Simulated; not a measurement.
## Geometry relaxation of GaHBr

The run: geometry relaxation of GaHBr, multiplicity 2. Method and program: UKS r2SCAN0-D4/def2-TZVP.

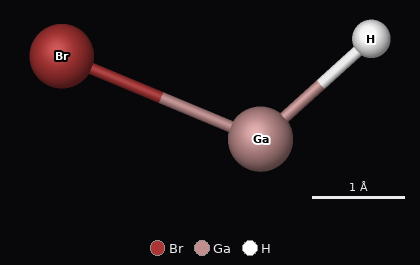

**Figure 1.** The input geometry (ball-and-stick view, seen on its broad side). Sticks mark near contacts.

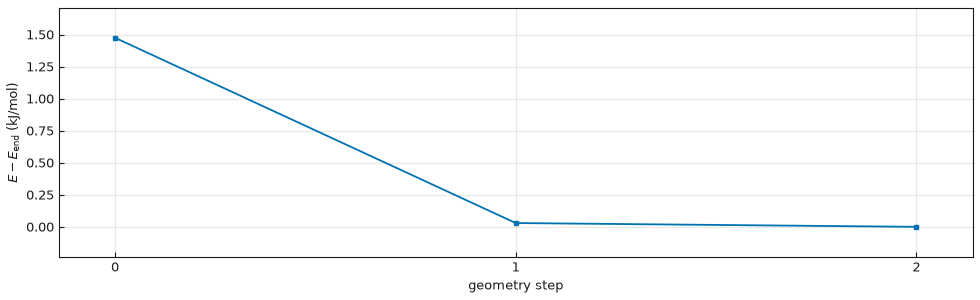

**Figure 2.** Progress of the relaxation, step by step (the first geometry is step 0 here and step 1 in the log).

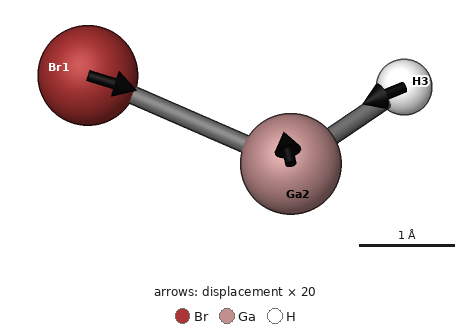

**Figure 3.** The starting structure with the displacements as black arrows, magnified 20 times (ball-and-stick view, seen at a tilt). The two geometries are laid on each other by the best rigid fit. The energy falls by 1.47 kJ/mol in 2 geometry steps. The largest force component goes from 0.4 to 0.003 eV/Å. The largest move after the best rigid fit is that of Br1, 0.027 Å. By element the largest moves are Br 0.027 Å, H 0.026 Å, Ga 0.021 Å. Distances before and after: Br1–Ga2 2.343 → 2.305 Å, Ga2–H3 1.628 → 1.591 Å. (Atoms are counted from 1 in the order of the input.)

The input and output of the run follow.

**The input**
```yaml
crystal:
  periodic: [false, false, false]
  atoms:
    - { symbol: Br, position_ang: [1.683849, -0.217831, 0.885716] }
    - { symbol: Ga, position_ang: [-0.335509, -0.606498, -0.237306] }
    - { symbol: H, position_ang: [-1.20199, 0.727959, -0.57999] }
magnetization:
  spin_polarized: true
  initial_magnetization: 1
basis:
  gaussian: { orbitals: def2-TZVP }
hamiltonian:
  xc: { name: r2SCAN0 }
  dispersion: d4
output:
  forces: true
relax:
  f_tol: 0.003
  max_steps: 120
```

Command:
```bash
dft run input.yaml --threads 1 --pin off --max-ram 2560MiB --backend cpu --events-out ev --progress --plain --runs-dir out
```

**The program's output**
```
The last accepted step is kept in [file] (removed where the run ends without a failure and the disk answers)
Engine: dft, aarch64-unknown-linux-gnu
Functional definition: r2SCAN0
  parameter a = 0.25
  parameter k0 = 0.174
  parameter k1 = 0.065
  parameter a1 = 4.9479
  exchange = (1 - a)*r2scan_x(k0 = k0, k1 = k1, a1 = a1) + a*exact_x
  correlation = r2scan_c
734 factors; integrals over basis functions are off by at most 3.5e-4 eV
mean field evaluation 1: about -122438.8003 eV, gradient 1.3e1 eV
mean field evaluation 2: about -122438.7226 eV, gradient 1.7e1 eV
mean field evaluation 4: about -122439.5461 eV, gradient 3.9e-1 eV
mean field evaluation 8: about -122439.5604 eV, gradient 5.5e-2 eV
mean field evaluation 16: about -122439.5604 eV, gradient 1.1e-4 eV
mean field -122439.56042475 eV, -4499.5708530948 hartree, gradient 2.8e-5 eV, S^2 0.758972; 0 other end points of the search recorded, 0 dependent functions left out
the calculation of the forces begins
reference -122439.56043399 eV, -4499.5708534344 hartree; 34, 33 occupied and 68, 69 virtual orbitals, 734 factors
relax step   1: F+E_penalty+E_count = -122439.57292674 eV  Δ(F+E_penalty+E_count) = +0.000e0 eV  max|allowed force component| = 3.955e-1 eV/Å  Δτ_max = 0.0000 Å  (32 SCF iters, accepted)
these checks for a lower state are left out or cut short: starts, cluster_reference, orbital_swaps, neighbouring_geometries, increment
734 factors; integrals over basis functions are off by at most 3.6e-4 eV
mean field -122439.57538238 eV, -4499.5714027776 hartree, gradient 1.7e-5 eV, S^2 0.757896; 0 other end points of the search recorded, 0 dependent functions left out
the calculation of the forces begins
reference -122439.57539162 eV, -4499.5714031171 hartree; 34, 33 occupied and 68, 69 virtual orbitals, 734 factors
relax step   2: F+E_penalty+E_count = -122439.58790689 eV  Δ(F+E_penalty+E_count) = -1.498e-2 eV  max|allowed force component| = 7.343e-2 eV/Å  Δτ_max = 0.0256 Å  (39 SCF iters, accepted)
these checks for a lower state are left out or cut short: starts, cluster_reference, orbital_swaps, neighbouring_geometries, increment
734 factors; integrals over basis functions are off by at most 3.6e-4 eV
mean field evaluation 32: about -122439.5757 eV, gradient 2.9e-4 eV
mean field -122439.57568685 eV, -4499.5714139665 hartree, gradient 1.5e-5 eV, S^2 0.757699; 0 other end points of the search recorded, 0 dependent functions left out
the calculation of the forces begins
reference -122439.57569609 eV, -4499.5714143060 hartree; 34, 33 occupied and 68, 69 virtual orbitals, 734 factors
relax step   3: F+E_penalty+E_count = -122439.58821402 eV  Δ(F+E_penalty+E_count) = -3.071e-4 eV  max|allowed force component| = 2.957e-3 eV/Å  Δτ_max = 0.0039 Å  (31 SCF iters, accepted)
734 factors; integrals over basis functions are off by at most 3.6e-4 eV
mean field -122439.57568685 eV, -4499.5714139665 hartree, gradient 1.5e-5 eV, S^2 0.757699; 1 other end points of the search recorded, 0 dependent functions left out
the calculation of the forces begins
reference -122439.57569609 eV, -4499.5714143060 hartree; 34, 33 occupied and 68, 69 virtual orbitals, 734 factors
Total energy: -122439.58822326 eV, -4499.5718746713 hartree
Atom 0 at     1.659963    -0.218615     0.872786 Å, force    -0.000733     0.000386    -0.000359 eV/Å
Atom 1 at    -0.328899    -0.587812    -0.232015 Å, force     0.001627    -0.002957     0.000602 eV/Å
Atom 2 at    -1.184715     0.710057    -0.572351 Å, force    -0.000894     0.002571    -0.000243 eV/Å
Dipole moment:    -0.335952    -0.102408    -0.190332 e Å
```

**Trajectory as extended XYZ (Å, eV, eV/Å), 3 frames, from step=1 to step=3**
```
3
Properties=species:S:1:pos:R:3:forces:R:3 step=1 energy=-122439.57293
Br    1.6838   -0.2178    0.8857   -0.3535  -0.0756  -0.1973
Ga   -0.3355   -0.6065   -0.2373    0.1572   0.3955   0.1213
H    -1.2020    0.7280   -0.5800    0.1963  -0.3199   0.0760
3
Properties=species:S:1:pos:R:3:forces:R:3 step=2 energy=-122439.58791
Br    1.6614   -0.2181    0.8736   -0.0201  -0.0065  -0.0114
Ga   -0.3286   -0.5917   -0.2322   -0.0197   0.0734  -0.0038
H    -1.1864    0.7134   -0.5730    0.0398  -0.0669   0.0152
3
Properties=species:S:1:pos:R:3:forces:R:3 step=3 energy=-122439.58821
Br    1.6600   -0.2186    0.8728   -0.0007   0.0004  -0.0004
Ga   -0.3289   -0.5878   -0.2320    0.0016  -0.0030   0.0006
H    -1.1847    0.7101   -0.5724   -0.0009   0.0026  -0.0002
```

**Results in brief**

- outcome: converged
- total energy: −122439.5882 eV
- mean-field energy: −122439.5757 eV
- ⟨S²⟩: 0.758
- largest force (length of the vector) at the end: 0.003 eV/Å
- hardware: 1 thread of Arm Neoverse V2, 112 GiB of memory available, shared host
- wall time: 44 s
- peak memory: 0.29 GiB
